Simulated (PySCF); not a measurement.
Input

```
{"job": {"kind": "inter", "xc": "wB97M-D3(BJ)", "basis": "def2-SVPD", "pairs": false}, "charge": 0, "multiplicity": 1, "parts": [{"atoms": "0-4", "charge": 0, "multiplicity": 1}, {"atoms": "5-6", "charge": 0, "multiplicity": 1}]}
F     -0.652892    -0.935926    -0.694199
C     -0.110375    -0.054629     0.126817
F     -0.587925     1.144362    -0.154509
F     -0.441806    -0.364687     1.367721
Cl     1.644042    -0.067461    -0.049682
C      0.762219     0.976283    -3.818957
O     -0.233132     0.926587    -3.289075
```

Launched as:

```sh
OMP_NUM_THREADS=1 python cluster_run.py task.json out
```

Geometry: PBE0-D3(BJ)/def2-SVPD.

Theory: PySCF 2.14.0, wB97M-D3(BJ)/def2-SVPD, SCF density, gas phase.

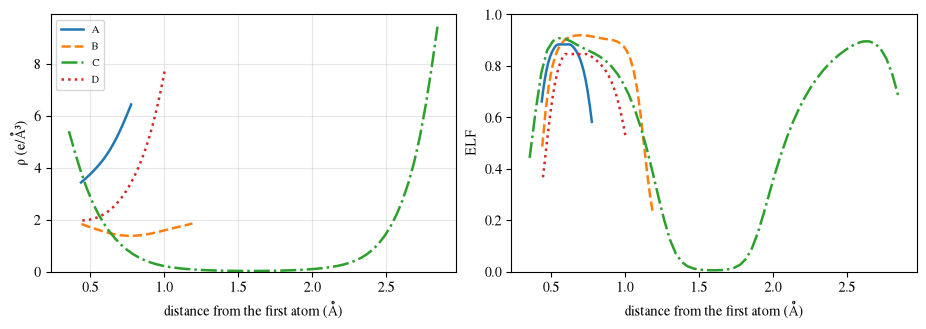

CClF₃···CO (SMILES FC(F)(F)Cl.[C-]#[O+]). Total electron density and electron localisation function along straight lines between neighbouring atoms. The curves leave out the atomic cores.

Which curve belongs to which contact (C–Cl, C–F, C–O and O–F)? The first atom named is at distance zero.

Curve A: C–O (1.13 Å): ρ is about 4.1 e/Å³ halfway; the ELF peaks at about 0.90 between the atoms: a short, multiple covalent bond. Curve B: C–Cl (1.76 Å): ρ at the midpoint is about 1.4 e/Å³; the ELF peaks at about 0.90 between the atoms: a shared electron pair. Curve C: O7···F3 (3.16 Å): the density falls to about 0.03 e/Å³ on the way; the ELF dips to about 0 between them (a non-bonded, intermolecular contact). Curve D: C–F (1.32 Å): the density is about 2.5 e/Å³ at the midpoint; the ELF peaks at about 0.85 between the atoms: a polar covalent bond.

The PySCF run behind this (7 atoms in its input) needed 28 s (wall time) on one thread of Arm Neoverse V2, with a peak memory of 0.76 GiB. The host was shared, so the time is rough.
